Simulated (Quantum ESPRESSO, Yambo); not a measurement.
# MoS2 (2H monolayer): G0W0 with Yambo, start to end, part 3 of 3

How does a plane-wave GW calculation on MoS2 (2H monolayer) run from the first input to the gap?

Quantum ESPRESSO 7.5 and Yambo 5.3.0; PBE and many-body steps on it, plane waves. Known limits of the many-body steps: not at the basis limit; no spin-orbit coupling.

So far. Step 3 (Bands along the symmetry lines): The gap is 1.657 eV, as in the run before at this level. Step 4 (Empty states on the mesh, 9×9×1 mesh, 381 bands): On this mesh the gap is 1.657 eV.

## (6) Screening and self-energy, 9×9×1 mesh, 89 bands, screening to 129.3 eV

Now the one-shot GW correction: screening in the RPA, then the self-energy of the levels asked for.

This step: G0W0 on PBE, plane waves, norm-conserving pseudopotentials.

The input, gw1.in:

```
HF_and_locXC
gw0
dyson
ppa
em1d
rim_cut
rim_w
RandQpts= 3000000
RandGvec= 100 RL
CUTGeo= "slab z"
RandGvecW= 9 RL
EXXRLvcs= 72 Ry
VXCRLvcs= 288 Ry
Chimod= "HARTREE"
% BndsRnXp
 1 | 89 |
%
NGsBlkXp= 9.5 Ry
% LongDrXp
 1 | 1 | 0 |
%
% GbndRnge
 1 | 89 |
%
DysSolver= "n"
ExtendOut
PPAPntXp= 27.21138 eV
% QPkrange
 1 | 1 | 12 | 15 |
 12 | 12 | 12 | 15 |
%
```

Launch:

```sh
> OMP_NUM_THREADS=1 mpirun -n 4 yambo -F gw1.in -J gw1 -C gw1 > gw1.log
```

Log:

```text
 Yambo, version 5.3.0

 [02] CORE Variables Setup
 =========================

  [... cell, symmetries and grids as in the set-up ...]

  [02.05] Energies & Occupations
  ==============================

  [X] === General ===
  [X] Electronic Temperature                        :  0.000000  0.000000 [eV K]
  [X] Bosonic    Temperature                        :  0.000000  0.000000 [eV K]
  [X] Finite Temperature mode                       : no
  [X] El. density                                   :  0.18495E+24 [cm-3]
  [X] Fermi Level                                   :  0.265291 [eV]

  [X] === Gaps and Widths ===
  [X] Conduction Band Min                           :  1.657320 [eV]
  [X] Valence Band Max                              :  0.000000 [eV]
  [X] Filled Bands                                  :  13
  [X] Empty Bands                                   :    14   381
  [X] Direct Gap                                    :  1.675645 [eV]
  [X] Direct Gap localized at k                     :  12
  [X] Indirect Gap                                  :  1.657320 [eV]
  [X] Indirect Gap between kpts                     :   1  12
  [X] Last valence band width                       :  0.962500 [eV]
  [X] 1st conduction band width                     :  1.095041 [eV]

 [03] Transferred momenta grid and indexing
 ==========================================

 IBZ Q-points                                      :  12
 BZ  Q-points                                      :   81

 K/Q-points units:
 rlu = crystal or reduced units; cc = cartesian coordinates; iku = interal k-units

 Q [ 1]         [rlu]:  0.000000  0.000000  0.000000
 Q [ 2]         [rlu]:  0.48303E-18  0.11111       0.0000
 Q [ 3]         [rlu]:  0.96605E-18  0.22222       0.0000
 Q [ 4]         [rlu]:  0.14491E-17  0.33333       0.0000
 Q [ 5]         [rlu]:  0.19321E-17  0.44444       0.0000
 Q [ 6]         [rlu]:  0.111111  0.111111  0.000000
 Q [ 7]         [rlu]:  0.111111  0.222222  0.000000
 Q [ 8]         [rlu]:  0.111111  0.333333  0.000000
 Q [ 9]         [rlu]:  0.111111  0.444444  0.000000
 Q [10]         [rlu]:  0.222222  0.222222  0.000000
 Q [11]         [rlu]:  0.222222  0.333333  0.000000
 Q [12]         [rlu]:  0.333333  0.333333  0.000000

 [04] Coloumb potential Random Integration (RIM)
 ===============================================

 Performing RIM of v_slab

  [04.01] RIM initialization
  ==========================

  * Diagonal components only detected *

  8 x (sBL volume)        :  0.025824 [a.u.]
  sBZ random points       :  3000000
  Points outside the sBZ  :  24001124
  RL volume               :  0.261470 [a.u.]
  Integrated volume       :  0.261458 [a.u.]

  [04.02] RIM integrals
  =====================

  Gamma point sphere radius             :  0.031447 [a.u.]
  Points outside the sphere             :  2398760
  [Int_sBZ(q=0) 1/q^2]*(Vol_sBZ)^(-1/3) =:  7.375427
                                 should be <:  7.795600

  Summary of Coulomb integrals for non-metallic bands |Q|[au] RIM/Bare

  Q [1] 0.100000E-4 0.946101 * Q [2] 0.133928 0.949275
  Q [6] 0.231971 1.008362 * Q [3] 0.267857 1.013051
  Q [7] 0.354341 1.014141 * Q [4] 0.401785 1.012628
  Q [10] 0.463942 1.010446 * Q [8] 0.482886 1.009794
  Q [5] 0.535714 1.008211 * Q [11] 0.583781 1.007028
  Q [9] 0.613737 1.006382 * Q [12] 0.695913 1.005001
  Non-periodic chartesian directions : none
  Optical renormalization            :  30.23562 [au]
  Polarizability dimension           : length

 [05] Coloumb potential CutOffslab
 =================================

 Cut directionsZ
 Slab Cutoff:Z
 Symmetry test passed : yes

 [06] Dipoles
 ============

  [06.01] Setup: observables and procedures
  =========================================

  [WARNING] [x,Vnl] slows the Dipoles computation. To neglect it rename the ns.kb_pp file

 [07] Dynamic Dielectric Matrix (PPA)
 ====================================

 [WR./gw1//ndb.pp]---------------------------------------------------------------
  Brillouin Zone Q/K grids (IBZ/BZ)                :   12   81   12   81
  RL vectors                                       :  12105 [WF]
  Coulomb cutoff potential                         : slab z
  Electronic Temperature                           :  0.000000 [K]
  Bosonic    Temperature                           :  0.000000 [K]
  PPA    diel. fun.  energies                      : Perdew, Burke & Ernzerhof(X)+Perdew, Burke & Ernzerhof(C)
  wavefunctions                                    : Perdew, Burke & Ernzerhof(X)+Perdew, Burke & Ernzerhof(C)
  Global Gauge                                     : length
  X matrix size                                    :   469
  X band range                                     :    1   89
  X e/h energy range                               : -1.000000 -1.000000 [eV]
  X Time ordering                                  : R
  X Hxc Kernel                                     : HARTREE
  X Drude frequency                                :  0.000000  0.000000
  X poles                                          :  100.0000 [o/o]
  RL vectors in the sum                            :  12105
  [r,Vnl] included                                 : yes
  Field direction                                  :  0.707107E-5  0.707107E-5   0.00000
  BZ energy Double Grid                            : no
  BZ energy DbGd points                            : 0
  BZ Q point size factor                           : -1.000000
  X Optical Averaged directions                    : none

 [08] Local Exchange-Correlation + Non-Local Fock
 ================================================

 [VXC] Plane waves :   78259
 [EXS] Plane waves :   9759

 QP @ state[ 1 ] K range:  1  1
 QP @ state[ 1 ] b range:  12  15
 QP @ state[ 2 ] K range:  12  12
 QP @ state[ 2 ] b range:  12  15

 [xc] Functional : Perdew, Burke & Ernzerhof(X)+Perdew, Burke & Ernzerhof(C)
 [xc] LIBXC used to calculate xc functional
  PP Number of Atomic Species                      :  2
  NLCC RL compoments                               :   78259
  PP Number of Atomic Species                      :  2
  NLCC RL compoments                               :   78259

 [xc] E_xc :  -12.42129 [Ha]
      E_xc :  -24.84259 [Ry]

  Local XC kind (lXC) : Perdew, Burke & Ernzerhof(X)+Perdew, Burke & Ernzerhof(C)
  Non-Local XC kind (nlXC) : Hartree-Fock

  Corrections @ K [1] :  [eV]
 <12|nlXC|12> = -17.85339 -0.17213E-17 <12|lXC|12> = -16.07683  0.18882E-15
 <13|nlXC|13> = -16.39048 -0.10010E-16 <13|lXC|13> = -15.34981  0.34708E-27
 <14|nlXC|14> = -11.13983  0.29096E-17 <14|lXC|14> = -15.61705 -0.56645E-15
 <15|nlXC|15> = -11.13983 -0.15861E-17 <15|lXC|15> = -15.61705  0.68269E-31

  Corrections @ K [12] :  [eV]
 <12|nlXC|12> = -17.64546  0.21270E-17 <12|lXC|12> = -14.49068 -0.47204E-16
 <13|nlXC|13> = -16.82098  0.22266E-17 <13|lXC|13> = -16.36228  0.40701E-31
 <14|nlXC|14> = -13.50364 -0.36193E-18 <14|lXC|14> = -17.57977 -0.18882E-15
 <15|nlXC|15> = -10.37212  0.13194E-17 <15|lXC|15> = -15.33106 -0.18882E-15

  [08.01] Hartree-Fock occupations report
  =======================================

  [Hartree-Fock] === General ===
  [Hartree-Fock] Electronic Temperature             :  0.000000  0.000000 [eV K]
  [Hartree-Fock] Bosonic    Temperature             :  0.000000  0.000000 [eV K]
  [Hartree-Fock] Finite Temperature mode            : no
  [Hartree-Fock] El. density                        :  0.18495E+24 [cm-3]
  [Hartree-Fock] Fermi Level                        :  0.265291 [eV]

  [Hartree-Fock] === Gaps and Widths ===
  [Hartree-Fock] Conduction Band Min                :  1.982786 [eV]
  [Hartree-Fock] Valence Band Max                   : -0.103593 [eV]
  [Hartree-Fock] Filled Bands                       :  13
  [Hartree-Fock] Empty Bands                        :    14   381
  [Hartree-Fock] Direct Gap                         :  2.335648 [eV]
  [Hartree-Fock] Direct Gap localized at k          :  11
  [Hartree-Fock] Indirect Gap                       :  2.086380 [eV]
  [Hartree-Fock] Indirect Gap between kpts          :   2   7
  [Hartree-Fock] Last valence band width            :  0.937076 [eV]
  [Hartree-Fock] 1st conduction band width          :  5.246799 [eV]

 [09] Dyson equation: Newton solver
 ==================================

  [09.01] RIM-W interpolation
  ===========================

  [WARNING] RIM-W works only for 2D semiconductors with slab cutoff
  Found compatible q grid: 2D
  q_min[ 1 ]:  0.11111      0.50282E-11   0.0000     [rlu]
   0.111111  0.055556  0.000000 [iku]
  q_min[ 2 ]:  0.48303E-18  0.11111       0.0000     [rlu]
   0.12084E-10  0.11111       0.0000     [iku]
  G-vectors :   9
  G-vectors loaded:   63
  Number of interpolated frequencies:  2

  Evaluating coefficients q = 0
  Evaluating coefficients q = 0

  [09.02] RIM-W integrals
  =======================

  8 x (sBL volume)        :  0.025824 [a.u.]
  sBZ random points       :  3000000
  Points outside the sBZ  :  24001124
  RL volume               :  0.261470 [a.u.]
  Integrated volume       :  0.261458 [a.u.]

  [09.03] RIM integrals
  =====================

  Comparison between head Wc = W - v averages: < Wc > [au] RIM-W/RIM

   < -Wc [Q = 1] > 0.287716E-1 0.430252E-4 * < -Wc [Q = 2] > 0.005260 0.005142
   < -Wc [Q = 3] > 0.001089 0.001072 * < -Wc [Q = 4] > 0.393814E-3 0.390394E-3
   < -Wc [Q = 5] > 0.185327E-3 0.184302E-3 * < -Wc [Q = 6] > 0.001542 0.001514
   < -Wc [Q = 7] > 0.543126E-3 0.537704E-3 * < -Wc [Q = 8] > 0.244538E-3 0.243093E-3
   < -Wc [Q = 9] > 0.128558E-3 0.128035E-3 * < -Wc [Q = 10] > 0.272124E-3 0.270498E-3
   < -Wc [Q = 11] > 0.147929E-3 0.147352E-3 * < -Wc [Q = 12] > 0.912661E-4 0.910109E-4

  Comparison between head Wc = W - v averages: < Wc > [au] RIM-W/RIM

   < -Wc [G = 1,G`=0] > 0.287716E-1 0.430252E-4 * < -Wc [G = 2,G`=0] >-0.001404 0.000000
   < -Wc [G = 3,G`=0] >-0.001404 0.000000 * < -Wc [G = 4,G`=0] >-0.596478E-6  0.00000
   < -Wc [G = 5,G`=0] >-0.596478E-6  0.00000 * < -Wc [G = 6,G`=0] > 0.102848E-3  0.00000
   < -Wc [G = 7,G`=0] > 0.102848E-3  0.00000 * < -Wc [G = 8,G`=0] >-0.150179E-4  0.00000
   < -Wc [G = 9,G`=0] >-0.150179E-4  0.00000

 [10] G0W0 (W PPA)
 =================

 [  GW  ] Bands range     :    1   89
 [GW/PPA] G damping       :  0.100000 [eV]

 QP @ state[ 1 ] K range:  1  1
 QP @ state[ 1 ] b range:  12  15
 QP @ state[ 2 ] K range:  12  12
 QP @ state[ 2 ] b range:  12  15

  Sc/G bands                                       :    1   89
  Sc/G damping                                     :  0.100000 ev
  Sc bands terminator                              : no
  Sx RL components                                 :   9759

  QP @ state[ 1 ] K range                          :  1  1
  QP @ state[ 1 ] b range                          :  12  15
  QP @ state[ 2 ] K range                          :  12  12
  QP @ state[ 2 ] b range                          :  12  15
  GF energies kind                                 : Perdew, Burke & Ernzerhof(X)+Perdew, Burke & Ernzerhof(C)
  GF WF`s kind                                     : Perdew, Burke & Ernzerhof(X)+Perdew, Burke & Ernzerhof(C)
  Xs energies kind                                 : Perdew, Burke & Ernzerhof(X)+Perdew, Burke & Ernzerhof(C)
  Xs WF`s kind                                     : Perdew, Burke & Ernzerhof(X)+Perdew, Burke & Ernzerhof(C)

 [14] Game Over & Game summary
```

This step gave:

* G0W0 gap on the points computed: 2.627 eV
* starting gap on the mesh: 1.657 eV
* k of the valence top: 0.3333, 0.3333, 0
* k of the conduction bottom: 0.3333, 0.3333, 0
* least direct G0W0 gap on the computed points: 2.627 eV
* Z at the valence top: 0.7518
* Z at the conduction bottom: 0.7479

The gap on the mesh goes from 1.66 eV to 2.63 eV, a correction of +0.97 eV.

Limits: finite bands, cutoff and mesh; no spin-orbit coupling. v1 is the top filled band, c1 the lowest empty one. The levels before and after the correction (eV, zero at the valence-band top of each column):

```csv
,conduction bottom,valence top
Kohn-Sham,1.66,0.00
G0W0,2.63,0.00
```

```csv
,level,energy (eV)
Kohn-Sham,(0.333 0.333 0) v2,-2.145
Kohn-Sham,(0.333 0.333 0) v1,-0.018
Kohn-Sham,(0.333 0.333 0) c1,1.657
Kohn-Sham,(0.333 0.333 0) c2,3.058
G0W0,(0.333 0.333 0) v2,-2.667
G0W0,(0.333 0.333 0) v1,0.000
G0W0,(0.333 0.333 0) c1,2.627
G0W0,(0.333 0.333 0) c2,3.950
```

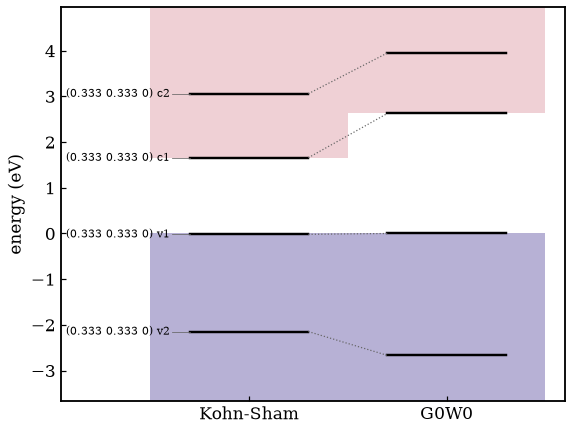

Levels before and after the correction. Shaded: valence and conduction bands.

## (7) Where the time went

Times are wall times on the hardware named with each run, good to a factor of about two.

```csv
step,time,memory (GiB)
ground state,23 s,0.44
bands along the symmetry lines,10 s,0.35
empty states on the mesh,3.4 min,1.5
```

## (8) Outcome

```
PBE gap              : 1.66 eV, indirect (only 18 meV under the direct gap)
G0W0 gap on the mesh : 2.63 eV
GW settings          : 9×9×1 mesh, 89 bands, screening to 129.3 eV, Godby-Needs plasmon pole
known limits         : not at the basis limit; no spin-orbit coupling
```

**Reading.** G0W0 moves the gap on the mesh from 1.66 eV to 2.63 eV (+0.97 eV), with Z of 0.75 and 0.75 at the edges. Only 2 of the mesh's irreducible points were corrected, so a valley elsewhere could overtake. The dearest step here is «screening and self-energy». Against experiment, by G0W0@PBE: the direct gap of 2.63 eV lies +0.79 eV from the measured 1.84 eV (exciton, 77 K, 2021); the gap of 2.63 eV lies −0.12 eV from the measured 2.75 eV (electronic, 77 K, 2017); the direct gap of 2.63 eV lies +0.13 eV from the measured 2.5 eV (electronic, 77 K, lower bound, suspended, 2014); the gap of 2.63 eV lies +0.63 eV from the measured 2 eV (electronic, 300 K, on HOPG, 2018); the direct gap of 2.63 eV lies +0.80 eV from the measured 1.83 eV (exciton, on SiO2/Si, 2020). An exciton line or allowed optical edge lies below the quasiparticle gap by the binding energy; a forbidden edge can push the onset above it. The computed sheet is free-standing; a substrate or cover screens it further and lowers both gap and binding, while the exciton line moves little. The calculation has static nuclei and no excitons; a measured gap holds zero-point and thermal motion, which mostly lowers it. Bands and cutoff are finite, so the gap is not at the basis limit. The miss can reach some tenths of an eV and take either sign; the mesh is an error of its own. In the G0W0 run levels were corrected at 2 k points alone, so a gap called «on the mesh» is the least over those, and an edge elsewhere would be missed. The many-body steps are scalar-relativistic: spin-orbit coupling is not in them.

[Paths, hosts, dates, memory and timing lines, banners, echoed tables and standing remarks are left out of the program output.]

[Logs are printed without paths, hosts, clocks, repeated set-up lines and the standing remarks that a program may print on its own settings, such as how far it seeks lower states.]

[Runs of the session that timed out or met a known fault of the program may be left out.]

[Hosts, paths, dates, database ids (printed as entryN), source tags and the programs' standing remarks are cut or masked in the printed files.]
